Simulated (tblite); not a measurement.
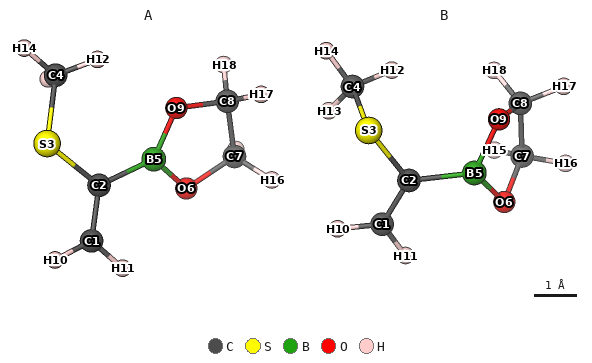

Two geometries of C5H9BO2S, drawn at one scale. One is the start of a relaxation, the other its converged end. Style: ball-and-stick. Shown at a tilt.

Method: GFN2-xTB geometry optimisation, gas phase (tblite). 

Which geometry has the lower energy?

Structure A is the relaxed one. The atom that moves furthest after the best rigid fit is H10 (1.04 Å). By element the largest moves are H 1.04 Å, O 1.02 Å, B 0.99 Å, S 0.80 Å, C 0.52 Å. Some distances before and after: B5–O6 1.451 → 1.366 Å, B5–O9 1.445 → 1.368 Å, C4–H12 1.118 → 1.084 Å, C4–H13 1.116 → 1.086 Å. Among the angles between lasting bonds that change: B5–O6–C7 99.9° → 109.2°, C2–S3–C4 94.9° → 103.5°, B5–O9–C8 100.8° → 109.1°. Groups turn about C2–S3 by about 70°, O6–C7 by about 20°. The energy falls by 1.388 eV in 125 geometry steps.

Run time: the GFN2-xTB geometry optimisation behind this (18 atoms in its input) needed 1.6 s (wall time) on one thread of Arm Neoverse N1, with a peak memory of 0.18 GiB. The host was shared, so the time is rough.
